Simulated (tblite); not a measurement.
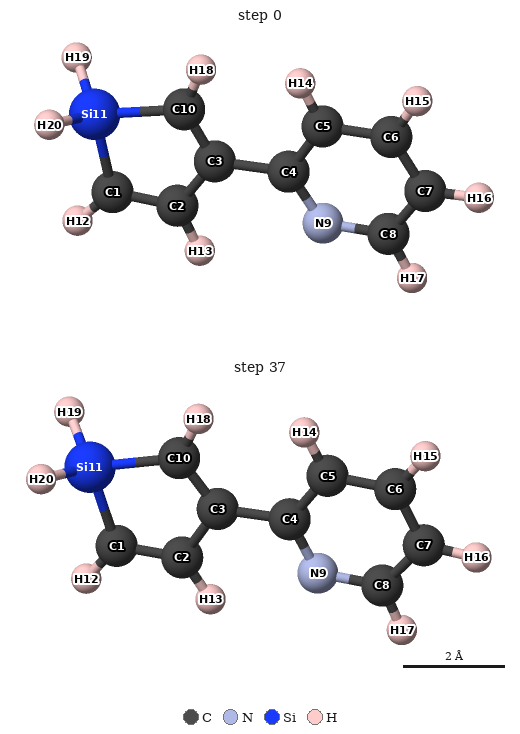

The structure of C$_{9}$H$_{9}$NSi before (top) and after (bottom) a relaxation, at one scale.

The picture is a ball-and-stick view, seen at a tilt.

The calculation used GFN2-xTB geometry optimisation, gas phase in tblite. 

> Summarise the run.

The energy falls by 11.5 kcal/mol in 37 geometry steps. The atom that moves furthest after the best rigid fit is H13 (0.26 Å). By element the largest moves are H 0.26 Å, C 0.13 Å, N 0.11 Å, Si 0.10 Å. Some distances before and after: C2–C3 1.401 → 1.468 Å, C3–C10 1.309 → 1.349 Å, C2–H13 1.118 → 1.079 Å, C3–C4 1.504 → 1.464 Å. Among the angles between lasting bonds that change: C3–C10–H18 132.7° → 123.0°, C4–C3–C10 118.7° → 126.4°, C1–C2–H13 118.6° → 125.2°. Cost: 0.33 s on 1 thread of Arm Neoverse V2, on a shared host.
